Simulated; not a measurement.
## SnH2 (model cell, started as rutile), mode at q = (-0.5, -0.5, -0.5) of 793.6i cm⁻¹, pattern of space group no. 24: energy from the parent against largest atomic shift, fitted and tested on a withheld row

System: SnH2 (model cell, started as rutile), mode at q = (-0.5, -0.5, -0.5) of 793.6i cm⁻¹, pattern of space group no. 24, 4 Sn and 8 H in the cell. Cell as run: a = 6.071, b = 6.071, c = 6.071 Å, angles 111.1, 68.9, 73.7°, 12 atoms. From the study “What SnH2 (model cell, started as rutile) distorts into”.

Method: DFT PBE, scalar-relativistic, plane waves, PAW. Settings shared by all rows: cutoff 420 eV, Methfessel-Paxton occupations, smearing width 0.2 eV. Each path keeps the symmetry of its pattern, so a lower phase may lie along a pattern not tried. Spin-orbit coupling is left out, which can matter for the heavy elements here. The starting cell was built on a prototype and not taken from a measurement, so the phase need not exist.

Computed values, one withheld:

| largest atomic shift (Å) | energy from the parent (meV/atom) |
| --- | --- |
| 0 | 0.00 |
| 0.04 | -0.69 |
| 0.08 | ? |
| 0.14 | -7.72 |
| 0.22 | -16.90 |
| 0.32 | -29.20 |
| 0.45 | -40.16 |
| 0.6 | -34.59 |

Q: What energy from the parent should the row at largest atomic shift = 0.08 Å hold? Fit a suitable law to the other rows.

**Law.** Measured from the parent, where it is zero, the energy is expanded in even powers of the amplitude, as for a mode whose two signs are alike. In symbols, E = c2 u² + c4 u⁴ + c6 u⁶, with energy from the parent in meV/atom.

**Fit.** Least squares on 6 rows gives c2 = -401.369, c4 = 1207.43 and c6 = -998.631.

| largest atomic shift (Å) | computed | fit | computed − fit |
| --- | --- | --- | --- |
| 0.04 | -0.69 | -0.639 | -0.051 |
| 0.14 | -7.72 | -7.411 | -0.309 |
| 0.22 | -16.90 | -16.711 | -0.189 |
| 0.32 | -29.20 | -29.512 | 0.312 |
| 0.45 | -40.16 | -40.057 | -0.103 |
| 0.6 | -34.59 | -34.602 | 0.012 |

The quadratic term is negative, so the parent is unstable along this mode; the fit's minimum lies at u = 0.484 Å, 40.6 meV/atom down.

**Prediction.** At largest atomic shift = 0.08 Å the law predicts -2.520 meV/atom. The computed value is -2.68 meV/atom, 0.160 below the prediction. The row lies between fitted rows, so this is an interpolation. The miss is smaller than the rms residual of the fit, 0.201.

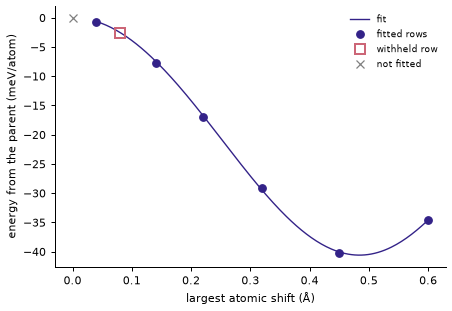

The rows, the fitted law and the withheld row.

Wall times in the study that this comes from, which may hold more runs than are used here (PBE, SnH2, cutoff 420 eV), all on 8 threads of Arm Neoverse N1, shared host:

| run | atoms | k-mesh | q-mesh | runs | wall time |
| --- | --- | --- | --- | --- | --- |
| SCF | 6 | 4×4×6 | – | 1 | 1.2 s |
| cell relaxation | 6 | 6×6×10 | – | 1 | 26 s |
| cell relaxation | 6 | 8×8×10 | – | 1 | 14 s |
| cell relaxation | 6 | 8×8×12 | – | 1 | 21 s |
| DFPT phonons | 6 | 8×8×12 | – | 1 | 53 s |
| DFPT phonons | 6 | 8×8×12 | 2×2×4 | 1 | 8.1 min |
| SCF | 12 | 8×8×6 | – | 25 | 6.9 to 19 s each |
| cell relaxation | 12 | 8×8×6 | – | 4 | 1.7 to 2.6 min each |
| SCF | 12 | 8×8×8 | – | 24 | 5.8 to 15 s each |
| cell relaxation | 12 | 8×8×8 | – | 2 | 79 s to 1.8 min each |

[Hosts, paths, dates, database ids (printed as entryN), source tags and the programs' standing remarks are cut or masked in the printed files.]
